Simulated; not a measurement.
# CH5B− (SMILES [BH2-]C): the energy, rung by rung

CH5B−: 7 atoms, total charge -1, spin state doublet. As SMILES, `[BH2-]C`. Geometry: relaxed at GFN2-xTB.

```xyz
7

B    -0.3676   -0.8767    0.2964
C     0.1299    0.6579   -0.0109
H     0.5664   -1.6521    0.5729
H    -1.1113   -1.3401   -0.5876
H     0.7138    1.0900    0.8179
H     0.7794    0.7702   -0.9090
H    -0.7106    1.3507   -0.1797
```

Each level gives the energy change with the C2–H6 bond stretched from 1.114 to 2.228 Å (eV). The values are calculated.

```tsv
level	kind	program	value (eV)	less FCI/STO-3G	CPU time (all runs)
U-revPBE/STO-3G	GGA	unnamed code	3.06	-0.31	3.5 s
UPBE/STO-3G	GGA	unnamed code	3.14	-0.23	3.5 s
UPBE0/STO-3G	global hybrid	unnamed code	3.66	+0.29	3.5 s
U-wB97M-V/STO-3G	range-separated hybrid	unnamed code	3.70	+0.33	44 s
UB2PLYP/STO-3G	double hybrid	unnamed code	3.64	+0.27	3.8 s
RPA@PBE/STO-3G	RPA	unnamed code	3.16	-0.21	4.4 s
UMP2/STO-3G	perturbation theory	unnamed code	3.98	+0.61	0.23 s
UBCCD(T)/STO-3G	coupled cluster or CI	unnamed code	3.41	+0.04	0.62 s
FCI/STO-3G	exact in the basis	unnamed code	3.37	0.00	60 s
```

FCI/STO-3G is exact within its basis and frozen core, so for wave-function methods in that basis the difference is their error; functionals converge differently with the basis, so for them it is only a difference. Sets without diffuse functions describe the anion poorly. The first shape isn't each level's own minimum. The values span 3.06 to 3.98 eV. Spin contamination of the reference (⟨S²⟩ at least 0.1 too high) touches UPBE0/STO-3G, UB2PLYP/STO-3G, UMP2/STO-3G, UBCCD(T)/STO-3G. All rows use very small basis sets, so even the best lies far from the true value. CPU times are rough (shared hosts): they show what a rung costs within a factor of a few.

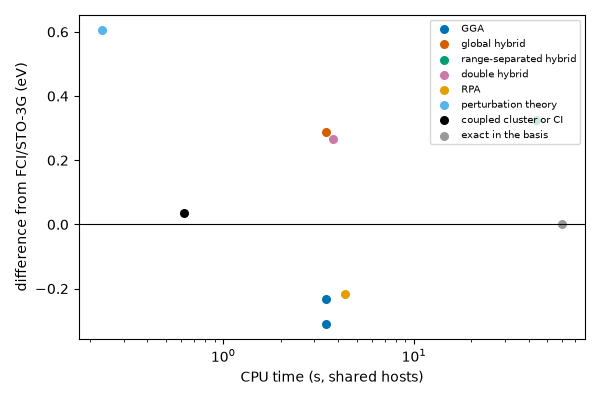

Difference from FCI/STO-3G against processor time, one point a level.
